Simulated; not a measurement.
C2H6O2Si: several calculations on one system

Part 1: Relaxation

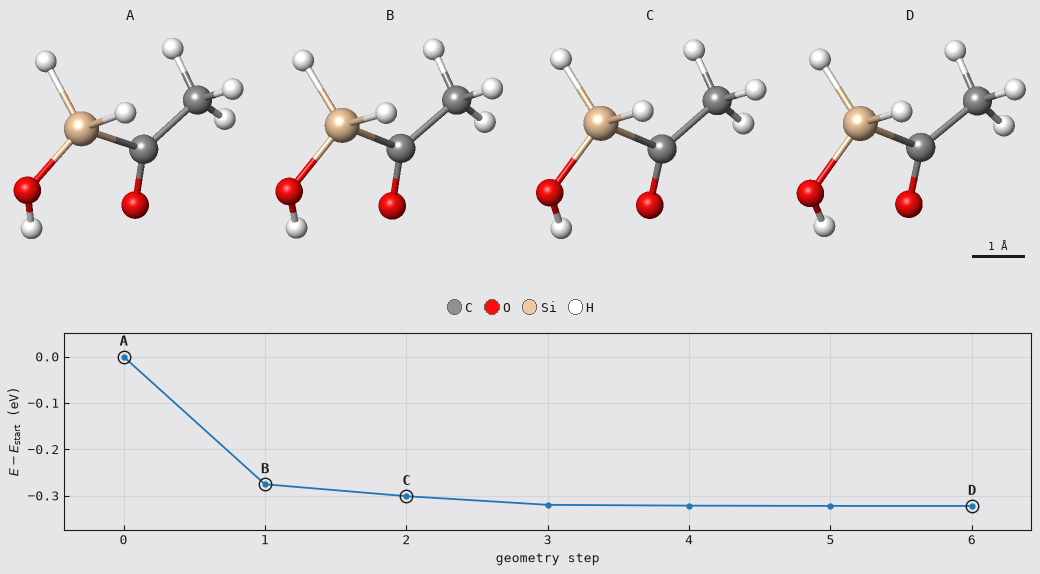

Frames of a relaxation of C2H6O2Si, marked on the history of the run. A ball-and-stick model, seen from a free direction.

The run was meant to prepare an end point of a later path (torsion) calculation, from a guessed geometry; whether the relaxed structure still is that end point isn't judged here.

Level of theory: RKS B3LYP/def2-SVP. (no spin polarisation; force threshold 0.015 eV/Å; at most 40 steps)

> Describe the path.

An H atom moves most after the best rigid fit: 0.33 Å. Largest moves by element: H 0.33 Å, Si 0.17 Å, O 0.16 Å, C 0.09 Å. Near-neighbour distances that change, for instance: C–H 1.029 → 1.100 Å, C–Si 1.904 → 1.949 Å, O–Si 1.623 → 1.661 Å, H–Si 1.526 → 1.491 Å. Among the angles between lasting bonds that change: C–Si–O 115.1° → 101.8°, H–Si–H 102.8° → 108.7°, O–Si–H 108.8° → 112.6°. After 6 geometry steps the energy has fallen by 0.322 eV. Largest force component: 3.1 eV/Å at the start, 0.0059 eV/Å at the end. From step 0 to 1: an H atom moves most (0.14 Å), energy −0.275 eV. From step 1 to 2: an H atom moves most (0.11 Å), energy −0.026 eV. From step 2 to 6: an H atom moves most (0.08 Å), energy −0.021 eV.

Part 2: Relaxation

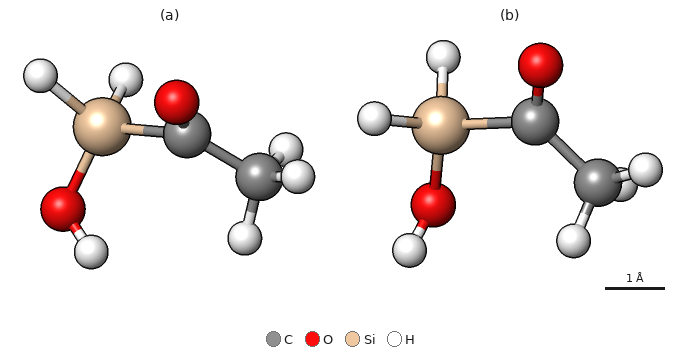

The structure of C2H6O2Si before (left) and after (right) a relaxation, at one scale.

The picture is a ball-and-stick view, seen at a tilt.

The run was meant to prepare an end point of a later path (torsion) calculation, from a guessed geometry; whether the relaxed structure still is that end point isn't judged here.

The calculation used RKS B3LYP/def2-SVP.

Input
```yaml
crystal:
  periodic: [false, false, false]
  atoms:
    - { symbol: C, position_ang: [-0.7522, -0.9627, 1.246] }
    - { symbol: C, position_ang: [0.2345, -0.6316, 0.1933] }
    - { symbol: O, position_ang: [1.1347, -1.3746, -0.1041] }
    - { symbol: Si, position_ang: [0.2036, 1.0119, -0.7667] }
    - { symbol: O, position_ang: [0.38946, 2.34371, 0.14187] }
    - { symbol: H, position_ang: [-0.7728, -0.1404, 2.0168] }
    - { symbol: H, position_ang: [-1.7665, -0.9509, 0.7811] }
    - { symbol: H, position_ang: [-0.556, -1.874, 1.6829] }
    - { symbol: H, position_ang: [1.33283, 0.955, -1.79196] }
    - { symbol: H, position_ang: [-1.01905, 1.07513, -1.62255] }
    - { symbol: H, position_ang: [0.41741, 2.12238, 1.07528] }
basis:
  gaussian: { orbitals: def2-SVP }
hamiltonian:
  xc: b3lyp
relax:
  f_tol: 0.015
  max_steps: 40
```

Launched with:
```bash
dft run input.yaml --threads 2 --pin off --max-ram 3072MiB --backend cpu --events-out ev --progress --plain --runs-dir out
```

Summarise the run.

Answer. The energy falls by 9.90 kcal/mol in 17 accepted moves (19 points after the start). The largest force component goes from 2.9 to 0.011 eV/Å. The line search rejected the trial steps at points 4, 11 of the run, counted from 0. O3 moves most after the best rigid fit: 0.87 Å. By element the largest moves are O 0.87 Å, H 0.82 Å, C 0.28 Å, Si 0.06 Å. Near-neighbour distances that change, for instance: C1–H8 1.029 → 1.100 Å, Si4–O5 1.623 → 1.674 Å, C2–Si4 1.904 → 1.939 Å, Si4–H9 1.526 → 1.492 Å. Among the angles between lasting bonds that change: H9–Si4–H10 102.8° → 110.8°, Si4–O5–H11 111.0° → 117.9°, O5–Si4–H10 112.3° → 107.1°. Among other motions, groups turn about Si4–O5 by about 90°, C2–Si4 by about 55°. The run took 57 s on 2 threads of Arm Neoverse V1, with other jobs on the host, peak memory 0.22 GiB.

Part 3: Path

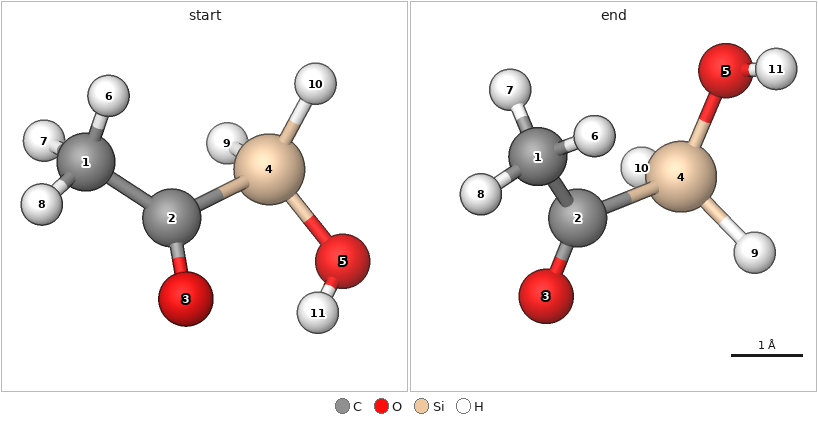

The two relaxed end points of a path for C$_{2}$H$_{6}$O$_{2}$Si. A ball-and-stick model, seen at a tilt.

All numbers below come from RKS B3LYP/def2-SVP.

Settings: 5 movable images; climbing image; force threshold 0.03 eV/Å; iteration limit 60.

Start:
```xyz
11

C    -0.7397   -0.9742    1.2383
C     0.2255   -0.5439    0.1615
O     1.1667   -1.2431   -0.1793
Si    0.1040    1.1429   -0.8070
O     1.4063    1.0388   -1.8324
H    -0.7538   -0.2270    2.0506
H    -1.7638   -1.0144    0.8284
H    -0.4564   -1.9591    1.6379
H    -1.1928    1.2362   -1.5368
H     0.2069    2.2947    0.1342
H     1.8624    0.1923   -1.6748
```

End:
```xyz
11

C    -0.1783   -1.1418    1.1805
C    -0.8932   -0.2445    0.1952
O    -2.1009   -0.2658    0.0487
Si    0.0448    1.0517   -0.9008
O     1.7086    1.0143   -0.7243
H     0.6011   -1.7311    0.6669
H     0.3466   -0.5254    1.9313
H    -0.8951   -1.8118    1.6784
H    -0.3660    0.7914   -2.3118
H    -0.4105    2.3937   -0.4568
H     2.2083    0.4123   -1.2866
```

What barrier does the band find between them, and by what path?

Answer. Forward barrier 3.55 kcal/mol, backward barrier 1.19 kcal/mol, with image 4 at the top; the reaction energy is +2.36 kcal/mol. The motion is a rotation about the C2–Si4 bond by about 175°, with a turn of about 85° about Si4–O5. No bond forms or breaks between the ends. Bond angles that change up to the highest image, for instance: Si4–O5–H11 108.8° → 118.0°, C2–Si4–O5 101.8° → 110.2°. The band converged in 15 iterations, with a climbing image at the top. At the top, the vibrational analysis gives one imaginary mode (46i cm⁻¹), as a transition state must have.

Energies of the converged images:

| image | path (Å) | E (kcal/mol) |
| --- | --- | --- |
| 0 | 0.00 | 0.00 |
| 1 | 0.97 | 0.67 |
| 2 | 1.94 | 2.31 |
| 3 | 2.91 | 3.26 |
| 4 | 3.87 | 3.55 |
| 5 | 5.15 | 2.88 |
| 6 | 6.42 | 2.36 |

The geometry at the top of the path:

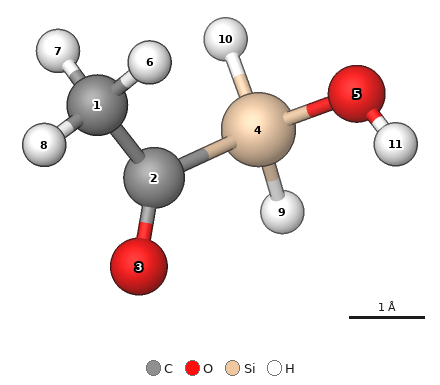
